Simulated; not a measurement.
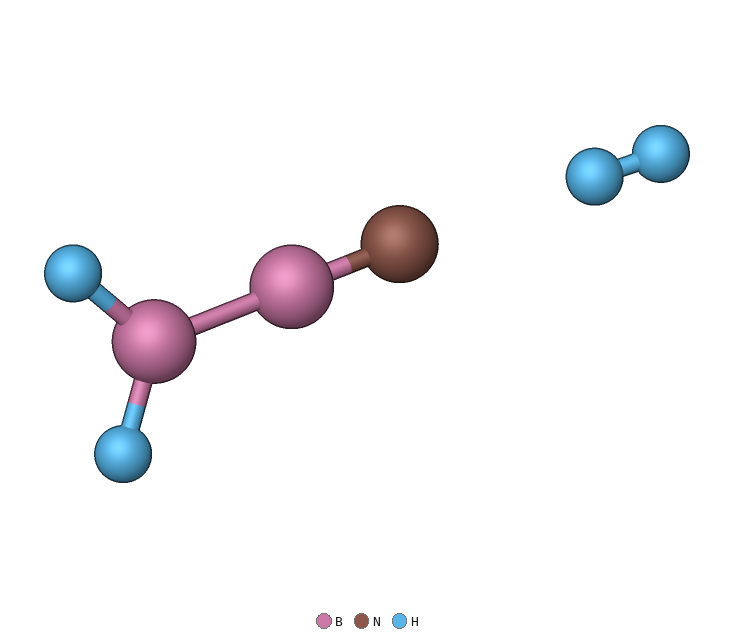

Charge −1, singlet. The computed structure is the end point of a PBE0-D4/def2-TZVPD optimisation. No frequency run is at hand to confirm it as a minimum. Level of theory: RKS B3LYP-D4/def2-TZVPPD.

Estimate the dispersion correction.

Answer. −14.5 kJ/mol.

Run time: the B3LYP-D4/def2-TZVPPD run behind this (7 atoms in its input) took 3.2 s of wall time on 2 threads of Arm Neoverse N1. The host was shared, so the time is rough. The program was a development build.
